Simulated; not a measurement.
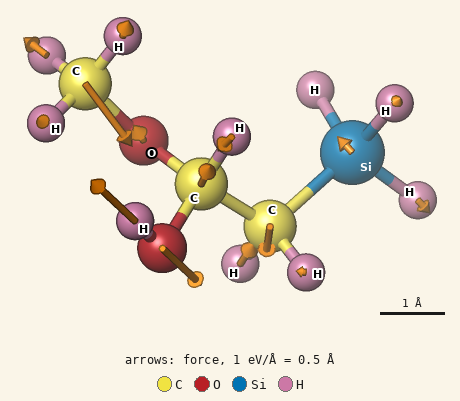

Starting geometry of C3H10O2Si with the computed forces as orange arrows. The picture is a ball-and-stick view, seen at a tilt.

The run was meant to prepare an end point of a later path (hydrogen shift) calculation, from a guessed geometry; whether the relaxed structure still is that end point isn't judged here.

The calculation used RKS B3LYP-D4/6-31G*.

Input
```yaml
crystal:
  periodic: [false, false, false]
  atoms:
    - { symbol: C, position_ang: [-0.1763, -2.3842, -0.2126] }
    - { symbol: O, position_ang: [-0.7039, -1.0057, -0.1963] }
    - { symbol: C, position_ang: [0.2491, -0.0511, -0.5989] }
    - { symbol: O, position_ang: [0.5656, -0.1075, -1.9922] }
    - { symbol: C, position_ang: [-0.246, 1.3377, -0.2959] }
    - { symbol: Si, position_ang: [-0.2238, 1.8316, 1.5179] }
    - { symbol: H, position_ang: [0.0685, -2.6334, -1.239] }
    - { symbol: H, position_ang: [-0.9867, -2.9789, 0.1203] }
    - { symbol: H, position_ang: [0.6406, -2.4393, 0.4824] }
    - { symbol: H, position_ang: [1.2373, -0.2341, -0.0485] }
    - { symbol: H, position_ang: [1.1357, -0.8166, -2.1204] }
    - { symbol: H, position_ang: [0.3648, 2.0914, -0.8146] }
    - { symbol: H, position_ang: [-1.3231, 1.466, -0.6707] }
    - { symbol: H, position_ang: [1.1371, 1.7155, 2.0612] }
    - { symbol: H, position_ang: [-0.6668, 3.2086, 1.6946] }
    - { symbol: H, position_ang: [-1.095, 0.9772, 2.357] }
basis:
  gaussian: { orbitals: "6-31G*" }
hamiltonian:
  xc: b3lyp
  dispersion: d4
relax:
  f_tol: 0.02
  max_steps: 50
```

Run as
```bash
dft run input.yaml --threads 2 --pin off --max-ram 3072MiB --backend cpu --events-out ev --progress --plain --runs-dir out
```

**Is this structure relaxed? If not, where do the atoms go?**

It isn't relaxed: the largest force vector, on O4, is 3.09 eV/Å. The final displacements have little in common with the starting forces (cosine between the two patterns 0.05). The atom that moves furthest after the best rigid fit is H14 (0.71 Å). By element the largest moves are H 0.71 Å, O 0.35 Å, Si 0.22 Å, C 0.21 Å. Among the contacts that change: C1–O2 1.476 → 1.413 Å, C5–H13 1.148 → 1.097 Å, O4–H11 0.919 → 0.969 Å, C3–H10 1.146 → 1.106 Å. Bond angles that change, for instance: H7–C1–H9 115.4° → 109.1°, Si6–C5–H12 105.6° → 110.5°, O2–C1–H7 107.8° → 111.7°. Among other motions, groups turn about C3–C5 by about 25°. After 10 accepted moves (11 points after the start) the energy has fallen by 35.5 kJ/mol. The largest force component goes from 2.5 to 0.011 eV/Å. The line search rejected the trial step at point 8 of the run, counted from 0. Cost: 42 s on 2 threads of Arm Neoverse V2, with other jobs on the host, peak memory 0.28 GiB.
